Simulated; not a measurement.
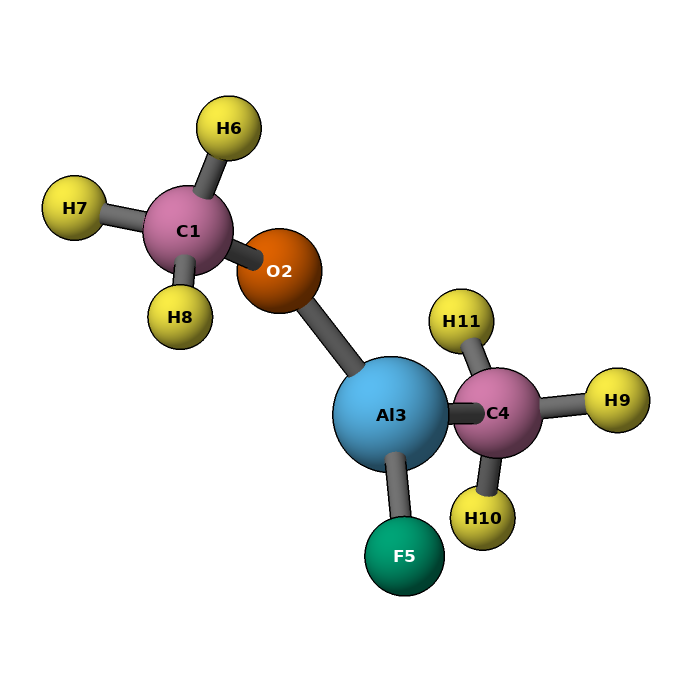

The questions are on Mulliken charges. The computed structure is the end point of a PBE-D4/def2-SVP optimisation. No frequency run is at hand to confirm it as a minimum. Properties computed with RKS PBE-D4/def2-SVP.

List the Mulliken charges.

```tsv
atom	value (e)
C1	0.14
O2	−0.48
Al3	0.80
C4	−0.39
F5	−0.36
H6	0.02
H7	0.03
H8	0.03
H9	0.07
H10	0.07
H11	0.07
```

Mulliken values depend strongly on the basis set and can even reverse the polarity of a bond.

Run time: the run behind this (11 atoms in its input) took 26 s (wall time) on 4 threads of Arm Neoverse V2. The host was shared, and the program was a development build.
